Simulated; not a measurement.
# LiAg6: a trial structure relaxed

The task: take a trial cell of LiAg6 to zero force and stress.

Method: DFT PBE, scalar-relativistic, plane waves, PAW.

## 1. The system as given

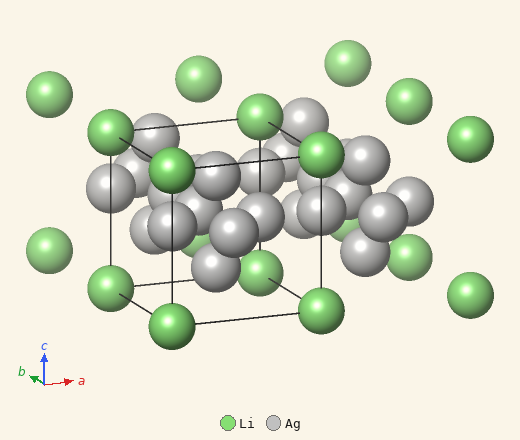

The starting structure, seen slightly off an axis (lithium green, silver light grey). 2×2×1 cells are drawn. Atoms on the faces are drawn again on the opposite ones.

Structure file:

```cif
data_structure
_symmetry_space_group_name_H-M 'Pm-3m'
_symmetry_Int_Tables_number 221
_cell_length_a 5.0427
_cell_length_b 5.0427
_cell_length_c 5.0427
_cell_angle_alpha 90.000
_cell_angle_beta 90.000
_cell_angle_gamma 90.000
_cell_volume 128.23
loop_
_atom_site_label
_atom_site_type_symbol
_atom_site_symmetry_multiplicity
_atom_site_Wyckoff_symbol
_atom_site_fract_x
_atom_site_fract_y
_atom_site_fract_z
_atom_site_occupancy
Li1 Li 1 a 0.00000 0.00000 0.00000 1
Ag1 Ag 6 f 0.50000 0.50000 0.20700 1
```

A structure generator made this guess: species swapped into a database cell of SrB6 (Pm-3m, No. 221), with Li on the Sr sites and Ag on the B sites. Lengths come from tabulated atomic sizes and are only a guess.

## 2. Probe: one point on a coarse mesh

File input.yaml:

```yaml
crystal:
  lattice:
    - [5.04265261, 0.0, 0.0]
    - [0.0, 5.04265261, 0.0]
    - [0.0, 0.0, 5.04265261]
  atoms:
    - { symbol: Li, position: [0.0, 0.0, 0.0] }
    - { symbol: Ag, position: [0.5, 0.5, 0.207] }
    - { symbol: Ag, position: [0.5, 0.5, 0.793] }
    - { symbol: Ag, position: [0.207, 0.5, 0.5] }
    - { symbol: Ag, position: [0.793, 0.5, 0.5] }
    - { symbol: Ag, position: [0.5, 0.207, 0.5] }
    - { symbol: Ag, position: [0.5, 0.793, 0.5] }
basis:
  ecutwfc: 420
kpoints:
  mp_grid: { grid: [4, 4, 4] }
hamiltonian:
  xc: pbe
scf:
  occupations: { method: gaussian, width: 0.1 }
  lower_state_search: "off"
output:
  forces: true
  stress: true
  eigenvalues: true
```

Started as:

```console
dft run input.yaml --threads 1 --pin off --max-ram 2048MiB --backend cpu --events-out ev --progress --plain --runs-dir out
```

Output, cut to the lines that bear on the results:

```text
Warning: RAYON_NUM_THREADS=1 ignored (pool sized by the plan → 1); use --threads N
[...]
Pseudopotentials: kind: paw
Pseudopotential: Li, paw, valence charge 3, recommended cutoff 420 eV (normal), Li.paw
Pseudopotential: Ag, paw, valence charge 19, recommended cutoff 420 eV (normal), Ag.paw
Functional definition: PBE
[...]
Crystal: 7 atoms, lattice volume = 128.226 Å³
Basis set: ecut = 420 eV, 2517 PW (Γ), exchange–correlation on 72×72×72 points (8 copies of the dense FFT grid, shifted against one another)
Bands: 71, of which v1, the nominal top of the filled ones, is band 59 counted from 1 (58 counted from 0)
Symmetry: 48 space group operations
Space group: Pm-3m (ITA 221), of the structure as read, at distance tolerance 5.0e-5 Å
k-points: 10 of 64
[...]
SCF iter   1: F=—  HF=-45709.320679 eV  |F-HF|=—  |Δ(HF+E_count)|=         —  Δρ=7.75e-3  dr2=1.39e-1  ethr=1.77e-3  ⟨swp⟩=6.0  Hψ=2729  notcnv=0  defer=5
[...]
SCF iter   8: F=-45709.295675 eV  HF=-45709.295675 eV  |F-HF|=1.11e-8  |Δ(HF+E_count)|=   6.47e-8  Δρ=4.72e-6  dr2=3.37e-8  ethr=8.55e-11  ⟨swp⟩=9.4  Hψ=2889  notcnv=0
[...]
SCF converged after 8 iterations
Free energy (F): -45709.295675 eV
[...]
E sigma→0 (E₀):  -45709.293618 eV
Entropy (-TS):   -0.004115 eV (-0.588 meV/atom)
Fermi energy:    15.126408 eV
[...]
--- Forces (eV/Å), atoms counted from 1 ---
  atom   1  Li    -0.00000000     0.00000000     0.00000000
  atom   2  Ag     0.00000000    -0.00000000   -21.89398279
  atom   3  Ag     0.00000000    -0.00000000    21.89398279
  atom   4  Ag   -21.89398279    -0.00000000     0.00000000
  atom   5  Ag    21.89398279     0.00000000     0.00000000
  atom   6  Ag     0.00000000   -21.89398279     0.00000000
  atom   7  Ag    -0.00000000    21.89398279     0.00000000
[...]
--- Stress (GPa, compression-positive) ---
      153.684753       0.000000      -0.000000
        0.000000     153.684753       0.000000
       -0.000000       0.000000     153.684753
  P = ⅓ Tr σ = 153.6848 GPa (1536.848 kbar)
--- Band table (eV; the first three rows and the last of 10) ---
[...]
```

Wall time 5.1 s (1 thread of Intel Xeon Platinum 8175M at 2.50GHz (Skylake/Cascade Lake), shared host); peak memory 0.5 GiB.

From the probe: pressure 153.7 GPa, largest force 21.89 eV/Å, gap on this mesh none (metal). A guess like this is first relaxed loosely on the coarse mesh.

## 3. A loose first relaxation

Edit input.yaml of step 2 so:

```diff
@@ -26 +26,6 @@
   eigenvalues: true
+relax:
+  adjacent_minimum: "off"
+  f_tol: 0.04
+  max_steps: 70
+  cell: { stress_tol: 0.4 }
```

Started as:

```console
dft run input.yaml --threads 1 --pin off --max-ram 2048MiB --backend cpu --events-out ev --progress --plain --runs-dir out
```

Output:

```text
Warning: RAYON_NUM_THREADS=1 ignored (pool sized by the plan → 1); use --threads N
Engine: dft, x86_64-unknown-linux-gnu
[... 4 set-up lines as earlier in the session ...]
  parameter kappa = 0.804
  parameter beta = 0.06672455060314922
  exchange = pbe_x(kappa = kappa, mu = beta*pi^2/3)
  correlation = pbe_c(beta = beta)
Crystal: 7 atoms, lattice volume = 128.226 Å³
Basis set: ecut = 420 eV, 2517 PW (Γ), exchange–correlation on 72×72×72 points (8 copies of the dense FFT grid, shifted against one another)
Bands: 71, of which v1, the nominal top of the filled ones, is band 59 counted from 1 (58 counted from 0)
[... 2 set-up lines as earlier in the session ...]
k-points: 10 of 64
Non-local potential: Li, projectors of the file, l = 0: 3, l = 1: 2, l = 2: 1
Non-local potential: Ag, projectors of the file, l = 0: 3, l = 1: 2, l = 2: 2, l = 3: 1
PAW form: soft (Blöchl's): semilocal exchange-correlation on the pseudo side does not see the compensation charge
PAW one-centre angular grid: Li, 110 points (default); XC on 64 Gauss nodes
PAW one-centre angular grid: Ag, 590 points (default); XC on 64 Gauss nodes
Initial density: superposition of atomic densities (neutral atoms: chi_scale 0, normalization atom), corrected by the library's trained network
Initial wavefunctions: pseudopotential atomic-orbital guess
Functional: x = pbe(κ = 0.804, μ = 0.2195149727645171), c = pbe(β = 0.06672455060314922)
SCF iter   1: F=—  HF=-45709.320676 eV  |F-HF|=—  |Δ(HF+E_count)|=         —  Δρ=7.75e-3  dr2=1.39e-1  ethr=1.77e-3  ⟨swp⟩=6.0  Hψ=2729  notcnv=0  defer=5
preconditioner: auto → Resta (q_TF=auto, 2.687 Å⁻¹)  ε∞=6.5  [insulator: Δε(μ)=0.645 eV  Ē_g=11.494 eV  σ=0.100 eV  W_gap=0.92  n_scr=32 (ndim 8)  ℏωp=26.8 eV  f_vac=0.262  D(μ)=0.82/eV (n_scr^D=0)  ε∞_Penn≈6.5]
SCF iter   2: F=—  HF=-45709.302871 eV  |F-HF|=—  |Δ(HF+E_count)|=   1.78e-2  Δρ=4.22e-3  dr2=3.99e-2  ethr=1.19e-4  ⟨swp⟩=1.9  Hψ=1092  notcnv=0  defer=10
SCF iter   3: F=—  HF=-45709.296215 eV  |F-HF|=—  |Δ(HF+E_count)|=   6.66e-3  Δρ=1.06e-3  dr2=3.50e-3  ethr=3.41e-5  ⟨swp⟩=2.0  Hψ=966  notcnv=0  defer=10
SCF iter   4: F=—  HF=-45709.295929 eV  |F-HF|=—  |Δ(HF+E_count)|=   2.86e-4  Δρ=3.38e-4  dr2=3.06e-4  ethr=2.99e-6  ⟨swp⟩=2.0  Hψ=868  notcnv=0  defer=10
SCF iter   5: F=—  HF=-45709.295915 eV  |F-HF|=—  |Δ(HF+E_count)|=   1.39e-5  Δρ=9.00e-5  dr2=1.53e-5  ethr=2.62e-7  ⟨swp⟩=2.0  Hψ=855  notcnv=0  defer=10
SCF iter   6: F=—  HF=-45709.295675 eV  |F-HF|=—  |Δ(HF+E_count)|=   2.40e-4  Δρ=3.00e-5  dr2=1.54e-6  ethr=1.31e-8  ⟨swp⟩=2.0  Hψ=1011  notcnv=0  defer=10
SCF iter   7: F=—  HF=-45709.295675 eV  |F-HF|=—  |Δ(HF+E_count)|=   2.78e-7  Δρ=1.82e-5  dr2=3.48e-7  ethr=1.32e-9  ⟨swp⟩=2.1  Hψ=1012  notcnv=0  defer=10
SCF iter   8: F=-45709.295675 eV  HF=-45709.295675 eV  |F-HF|=1.06e-8  |Δ(HF+E_count)|=   6.11e-8  Δρ=4.73e-6  dr2=3.36e-8  ethr=8.55e-11  ⟨swp⟩=11.7  Hψ=3150  notcnv=0
SCF 1 converged in 8 iterations: F = -45709.295675 eV  dr2 = 3.36e-8
relax step   1: F+E_penalty+E_count = -45709.29567543 eV  Δ(F+E_penalty+E_count) = +0.000e0 eV  max|allowed force component| = 2.189e1 eV/Å  Δτ_max = 0.0000 Å  P = +153.685 GPa  Ω = 128.226 Å³  (8 SCF iters, dr2 threshold 1.00e-7 eV, accepted)
[... from here on, the SCF cycles and remarks between the steps are left out ...]
relax step   2: F+E_penalty+E_count = -45726.40563834 eV  Δ(F+E_penalty+E_count) = -1.711e1 eV  max|allowed force component| = 5.892e0 eV/Å  Δτ_max = 0.0971 Å  P = +76.618 GPa  Ω = 147.900 Å³  energy of the carried Pulay correction = -1.202e-2 eV  (7 SCF iters, dr2 threshold 7.00e-7 eV, accepted)
relax step   3: F+E_penalty+E_count = -45734.62067420 eV  Δ(F+E_penalty+E_count) = -8.215e0 eV  max|allowed force component| = 8.082e-1 eV/Å  Δτ_max = 0.0375 Å  P = +42.041 GPa  Ω = 169.454 Å³  energy of the carried Pulay correction = -2.338e-2 eV  (8 SCF iters, dr2 threshold 7.00e-7 eV, accepted)
relax step   4: F+E_penalty+E_count = -45738.99035719 eV  Δ(F+E_penalty+E_count) = -4.370e0 eV  max|allowed force component| = 7.889e-1 eV/Å  Δτ_max = 0.0078 Å  P = +19.799 GPa  Ω = 193.048 Å³  energy of the carried Pulay correction = -3.411e-2 eV  (7 SCF iters, dr2 threshold 7.00e-7 eV, accepted)
relax step   5: F+E_penalty+E_count = -45740.75054658 eV  Δ(F+E_penalty+E_count) = -1.760e0 eV  max|allowed force component| = 4.803e-1 eV/Å  Δτ_max = 0.0045 Å  P = +2.999 GPa  Ω = 218.997 Å³  energy of the carried Pulay correction = -4.427e-2 eV  (7 SCF iters, dr2 threshold 7.00e-7 eV, accepted)
relax step   6: F+E_penalty+E_count = -45740.79919764 eV  Δ(F+E_penalty+E_count) = -4.865e-2 eV  max|allowed force component| = 3.293e-1 eV/Å  Δτ_max = 0.0010 Å  P = -0.057 GPa  Ω = 224.189 Å³  energy of the carried Pulay correction = -4.614e-2 eV  (6 SCF iters, dr2 threshold 7.00e-7 eV, accepted)
relax step   7: F+E_penalty+E_count = -45740.80244818 eV  Δ(F+E_penalty+E_count) = -3.251e-3 eV  max|allowed force component| = 2.367e-1 eV/Å  Δτ_max = 0.0016 Å  P = -0.049 GPa  Ω = 224.133 Å³  energy of the carried Pulay correction = -4.612e-2 eV  (4 SCF iters, dr2 threshold 7.00e-7 eV, accepted)
relax step   8: F+E_penalty+E_count = -45740.80595410 eV  Δ(F+E_penalty+E_count) = -3.506e-3 eV  max|allowed force component| = 2.644e-3 eV/Å  Δτ_max = 0.0040 Å  P = +0.010 GPa  Ω = 223.937 Å³  energy of the carried Pulay correction = -4.605e-2 eV  (4 SCF iters, dr2 threshold 7.00e-7 eV, accepted)
relax step   9: F+E_penalty+E_count = -45742.04782995 eV  Δ(F+E_penalty+E_count) = -1.242e0 eV  max|allowed force component| = 1.290e-1 eV/Å  Δτ_max = 0.0000 Å  P = +8.770 GPa  Ω = 223.937 Å³  stress off target by 8.77e0 GPa  SCF on the basis re-selected at this cell (its energy is not comparable with the rows above)  (7 SCF iters)
relax step  10: F+E_penalty+E_count = -45742.78205900 eV  Δ(F+E_penalty+E_count) = -7.342e-1 eV  max|allowed force component| = 4.825e-2 eV/Å  Δτ_max = 0.0055 Å  P = +4.654 GPa  Ω = 241.880 Å³  energy of the carried Pulay correction = -4.115e-3 eV  (7 SCF iters, dr2 threshold 7.00e-7 eV, accepted)
relax step  11: F+E_penalty+E_count = -45743.23093026 eV  Δ(F+E_penalty+E_count) = -4.489e-1 eV  max|allowed force component| = 7.210e-2 eV/Å  Δτ_max = 0.0116 Å  P = +0.569 GPa  Ω = 272.449 Å³  energy of the carried Pulay correction = -1.007e-2 eV  (7 SCF iters, dr2 threshold 7.00e-7 eV, accepted)
relax step  12: F+E_penalty+E_count = -45743.23996187 eV  Δ(F+E_penalty+E_count) = -9.032e-3 eV  max|allowed force component| = 3.300e-2 eV/Å  Δτ_max = 0.0001 Å  P = +0.124 GPa  Ω = 277.047 Å³  energy of the carried Pulay correction = -1.087e-2 eV  (6 SCF iters, dr2 threshold 7.00e-7 eV, accepted)
relax step  13: F+E_penalty+E_count = -45743.24855126 eV  Δ(F+E_penalty+E_count) = -8.589e-3 eV  max|allowed force component| = 3.332e-2 eV/Å  Δτ_max = 0.0000 Å  P = +0.166 GPa  Ω = 277.047 Å³  stress off target by 1.66e-1 GPa  SCF on the basis re-selected at this cell (its energy is not comparable with the rows above)  (10 SCF iters)
basis re-selected at this cell: Δ(F+E_penalty+E_count) = -8.589e-3 eV, ΔP = +0.042 GPa vs the last step (what re-selecting the basis moved, of the pressure what is left beyond the Pulay correction that the steps carried, after the strain that the cell walked since its last selection, with what the two solves' SCF thresholds leave and, on support functions, any second-order correction that the steps lacked; it is no measure of the basis error at this ecutwfc). This SCF's stress stands 1.66e-1 GPa from its target on what of the cell is left free (relax.cell.stress_tol is 4.00e-1 GPa) and its largest allowed force component is 3.33e-2 eV/Å (relax.f_tol is 4.00e-2 eV/Å): within both
SCF converged after 10 iterations
Free energy (F): -45743.248551 eV
Harris-Foulkes:  -45743.248551 eV  (|F-HF|=4.37e-11)
Internal energy: -45743.231789 eV  (E = F + TS)
E sigma→0 (E₀):  -45743.240170 eV
Entropy (-TS):   -0.016762 eV (-2.395 meV/atom)
Fermi energy:    4.840552 eV
--- Per-component energies (eV) ---
  E_band       = -2895.803202
  E_kinetic    = 3185.983084
  E_local      = -30245.509611  (includes V_loc(G=0)·N_el)
  E_nonlocal   = 449.117537
  E_hartree    = 13810.173857
  E_xc         = -1113.135427
  E_vxc        = -1413.386321  (∫ρ·V_xc dr)
  E_paw        = -23438.434000  (= ΣΔE_a)
  E_vpaw       = -2492.357836  (= ΣTr[D̂ρ^β])
  E_aug_tail   = 0.001861  (compensation charges beyond the density's cutoff)
  E_ewald      = -8391.429090
  E_smearing   = -0.016762  (= −TS)
  E_closure    = -0.000000  (closes the sum)
  Σ components = -45743.248551   (vs F -45743.248551, Δ=0.00e0)
--- Forces (eV/Å), atoms counted from 1 ---
  atom   1  Li     0.00000000    -0.00000000     0.00000000
  atom   2  Ag     0.00000000     0.00000000    -0.03331872
  atom   3  Ag    -0.00000000    -0.00000000     0.03331872
  atom   4  Ag    -0.03331872    -0.00000000    -0.00000000
  atom   5  Ag     0.03331872     0.00000000     0.00000000
  atom   6  Ag    -0.00000000    -0.03331872    -0.00000000
  atom   7  Ag     0.00000000     0.03331872    -0.00000000
  max |Σ_I F_I| component: 7.08e-18 eV/Å
--- Stress (GPa, compression-positive) ---
        0.165632      -0.000000      -0.000000
       -0.000000       0.165632       0.000000
       -0.000000       0.000000       0.165632
  P = ⅓ Tr σ = 0.1656 GPa (1.656 kbar)
--- Band table (eV; the first three rows and the last of 10) ---
  k-point 0: bands = ["-86.9571", "-86.9409", "-86.9409", "-86.9338", "-86.9338", "-86.9338", "-50.6399", "-50.5244", "-50.5244", "-50.4645", "-50.4645", "-50.4645", "-50.4301", "-50.4301", "-50.4301", "-50.3985", "-50.3985", "-50.3985", "-50.3723", "-50.3723", "-50.3723", "-50.3539", "-50.3539", "-50.3539", "-45.5700", "-1.9511", "-0.5284", "-0.5284", "-0.5284", "-0.1140", "-0.1140", "-0.1140", "0.0729", "0.0729", "0.1177", "0.1813", "0.1813", "0.1813", "0.2331", "0.2331", "0.3625", "0.9366", "0.9366", "0.9366", "1.1317", "1.1317", "1.1317", "1.3026", "1.3026", "1.3026", "1.3047", "1.3047", "1.5956", "2.0941", "2.0941", "2.0941", "4.6446", "4.6446", "4.6446", "4.7298", "4.7298", "4.9441", "7.1953", "8.3431", "8.3431", "8.3431", "8.9656", "8.9656", "8.9656", "9.7990", "9.7990"]
[... 3 lines left out ...]
--- Relaxed structure (11 steps of the walk, 11 accepted, 2 SCFs on fresh bases) ---
  F+E_penalty+E_count = -45743.24855126 eV   max|allowed force component| = 3.332e-2 eV/Å   (the final SCF, on the basis selected at the relaxed cell)
  cell:  # Å, volume = 277.0470 Å³
    - [6.519052800876292, -8.915450700892579e-33, -3.8117363482664036e-34]
    - [9.70989680295231e-34, 6.519052800876293, -2.5679065925163143e-34]
    - [-5.003405501356005e-33, -2.5679065925163143e-34, 6.519052800876292]
  atoms:
    - { symbol: Li, position: [-2.3996240889299934e-19, -1.9603968956922023e-18, -1.1610341191878617e-18] }
    - { symbol: Ag, position: [0.5, 0.5, 0.19971395167264663] }
    - { symbol: Ag, position: [0.5, 0.5, 0.8002860483273535] }
    - { symbol: Ag, position: [0.19971395167264663, 0.5, 0.5] }
    - { symbol: Ag, position: [0.8002860483273535, 0.5, 0.5] }
    - { symbol: Ag, position: [0.5, 0.19971395167264663, 0.5] }
    - { symbol: Ag, position: [0.5, 0.8002860483273534, 0.5] }
```

Run time: 1.8 min. Hardware: 1 thread of Intel Xeon Platinum 8175M at 2.50GHz (Skylake/Cascade Lake), shared host; peak memory 0.67 GiB.

The steps of the relaxation:

```
step  energy from step 1 (eV/cell)  largest force component (eV/Å)  pressure (GPa)  volume (Å³)
   1                        0.0000                         21.8940          153.68       128.23
   2                      -17.1100                          5.8915           76.62       147.90
   3                      -25.3250                          0.8082           42.04       169.45
   4                      -29.6947                          0.7889           19.80       193.05
   5                      -31.4549                          0.4803            3.00       219.00
   6                      -31.5035                          0.3293           -0.06       224.19
   7                      -31.5068                          0.2367           -0.05       224.13
   8                      -31.5103                          0.0026            0.01       223.94
   9                      -32.7522                          0.1290            8.77       223.94
  10                      -33.4864                          0.0483            4.65       241.88
  11                      -33.9353                          0.0721            0.57       272.45
  12                      -33.9443                          0.0330            0.12       277.05
  13                      -33.9529                          0.0333            0.17       277.05
```

Step 1 is the start. Steps 9, 13 each repeat the geometry before them on a plane-wave basis chosen anew, so the energy can jump there without any move.

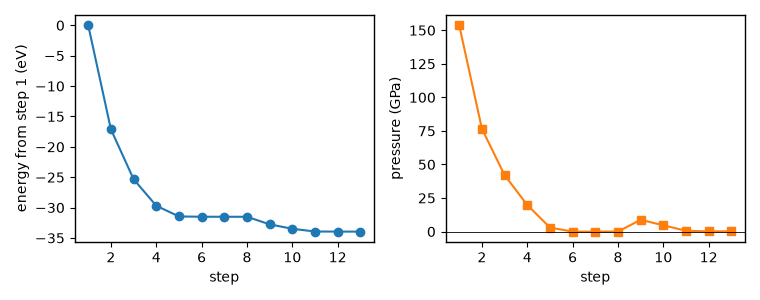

Energy and pressure along the relaxation.

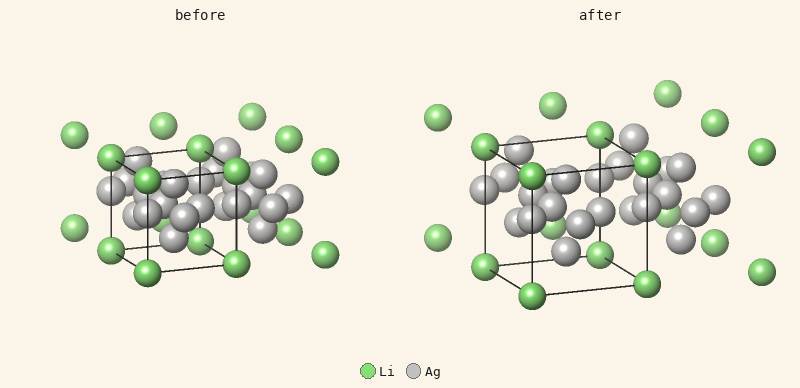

The structure before (left) and after (right) the relaxation, drawn at the same scale.

|  | before | after | change |
| --- | --- | --- | --- |
| a (Å) | 5.043 | 6.519 | +29.3 % |
| b (Å) | 5.043 | 6.519 | +29.3 % |
| c (Å) | 5.043 | 6.519 | +29.3 % |
| volume (Å³/atom) | 18.32 | 39.58 | +116.1 % |
| shortest distance (Å) | 2.088 | 2.604 | +24.7 % |
| space group (0.01 Å) | Pm-3m | Pm-3m | same |

The run keeps the 48 symmetry operations of the start, so it could not have lowered the symmetry.

## 4. Final relaxation

The end of the coarse run is made exact in the group found at a tolerance of 0.06 Å and reduced to its primitive cell.

File input.yaml:

```yaml
crystal:
  lattice:
    - [6.5190528009, 0.0, 0.0]
    - [0.0, 6.5190528009, 0.0]
    - [0.0, 0.0, 6.5190528009]
  atoms:
    - { symbol: Li, position: [0.0, 0.0, 0.0] }
    - { symbol: Ag, position: [0.5, 0.5, 0.1997139517] }
    - { symbol: Ag, position: [0.5, 0.5, 0.8002860483] }
    - { symbol: Ag, position: [0.1997139517, 0.5, 0.5] }
    - { symbol: Ag, position: [0.8002860483, 0.5, 0.5] }
    - { symbol: Ag, position: [0.5, 0.1997139517, 0.5] }
    - { symbol: Ag, position: [0.5, 0.8002860483, 0.5] }
basis:
  ecutwfc: 420
kpoints:
  mp_grid: { grid: [6, 6, 6] }
hamiltonian:
  xc: pbe
scf:
  occupations: { method: gaussian, width: 0.1 }
output:
  forces: true
  stress: true
  eigenvalues: true
  write_density: true
  write_potential: true
  elf: true
  volumetric_format: npy
relax:
  adjacent_minimum: "off"
  f_tol: 0.01
  max_steps: 80
  cell: { stress_tol: 0.05 }
```

Started as:

```console
dft run input.yaml --threads 1 --pin off --max-ram 2048MiB --backend cpu --events-out ev --progress --plain --runs-dir out
```

Output, cut to the lines that bear on the results:

```text
Warning: RAYON_NUM_THREADS=1 ignored (pool sized by the plan → 1); use --threads N
[...]
[... 4 set-up lines as earlier in the session ...]
[...]
Crystal: 7 atoms, lattice volume = 277.047 Å³
Basis set: ecut = 420 eV, 5449 PW (Γ), exchange–correlation on 90×90×90 points (8 copies of the dense FFT grid, shifted against one another)
Bands: 71, of which v1, the nominal top of the filled ones, is band 59 counted from 1 (58 counted from 0)
[... 1 set-up line as earlier in the session ...]
Space group: Pm-3m (ITA 221), of the structure as read, at distance tolerance 6.5e-5 Å
k-points: 20 of 216
[...]
SCF iter   1: F=—  HF=-45743.341110 eV  |F-HF|=—  |Δ(HF+E_count)|=         —  Δρ=2.40e-3  dr2=9.02e-2  ethr=1.77e-3  ⟨swp⟩=6.1  Hψ=5095  notcnv=0  defer=9
[...]
--- Relaxed structure (2 steps of the walk, 2 accepted, 1 SCFs on fresh bases) ---
  F+E_penalty+E_count = -45743.32355813 eV   max|allowed force component| = 8.993e-3 eV/Å   (the final SCF, on the basis selected at the relaxed cell)
  cell:  # Å, volume = 278.9570 Å³
    - [6.533999703183541, 9.780112998841432e-35, 2.246918268451775e-34]
    - [9.780112998841432e-35, 6.533999703183541, 0.0]
    - [2.0864241064195054e-34, 0.0, 6.533999703183541]
  atoms:
    - { symbol: Li, position: [9.503590743698422e-21, -6.652513520588899e-20, -3.801436297479371e-20] }
    - { symbol: Ag, position: [0.5000000000000001, 0.5000000000000001, 0.20014091882463933] }
    - { symbol: Ag, position: [0.5000000000000001, 0.5000000000000001, 0.7998590811753606] }
    - { symbol: Ag, position: [0.20014091882463933, 0.5000000000000001, 0.5000000000000001] }
    - { symbol: Ag, position: [0.7998590811753606, 0.5000000000000001, 0.5000000000000001] }
    - { symbol: Ag, position: [0.5000000000000001, 0.20014091882463933, 0.5000000000000001] }
    - { symbol: Ag, position: [0.5000000000000001, 0.7998590811753606, 0.5000000000000001] }
```

Wall time 71 s (1 thread of Intel Xeon Platinum 8175M at 2.50GHz (Skylake/Cascade Lake), shared host); peak memory 0.74 GiB.

The steps of the relaxation:

| step | E - E(step 1) (eV/cell) | largest force component (eV/Å) | pressure (GPa) | volume (Å³) |
| --- | --- | --- | --- | --- |
| 1 | 0.0000 | 0.0328 | 0.17 | 277.05 |
| 2 | -0.0010 | 0.0090 | 0.03 | 278.96 |
| 3 | -0.0014 | 0.0090 | 0.03 | 278.96 |

Step 1 is the start. Step 3 repeats the geometry before it on a plane-wave basis chosen anew for that cell, so its energy need not be comparable with the rows above.

|  | before | after | change |
| --- | --- | --- | --- |
| a (Å) | 6.519 | 6.534 | +0.2 % |
| b (Å) | 6.519 | 6.534 | +0.2 % |
| c (Å) | 6.519 | 6.534 | +0.2 % |
| volume (Å³/atom) | 39.58 | 39.85 | +0.7 % |
| shortest distance (Å) | 2.604 | 2.615 | +0.4 % |
| space group (0.01 Å) | Pm-3m | Pm-3m | same |

The run keeps the 48 symmetry operations of the start, so it could not have lowered the symmetry.

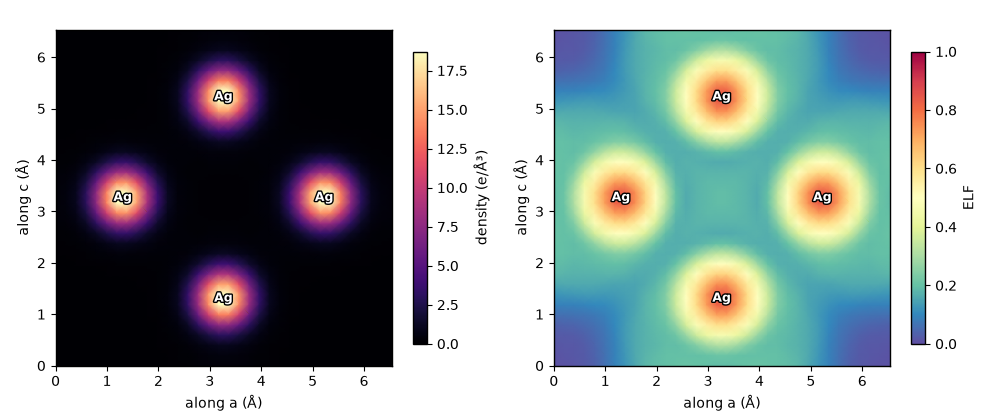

Density (left) and ELF (right) in a lattice plane of the grid's cell (edges 6.53 and 6.53 Å, at 0.500 of the third edge), which holds Ag. Only atoms in the plane are labelled. Both are smooth fields of the valence electrons: close to the nuclei they are not physical.

(Continued in part 2 of 2.)
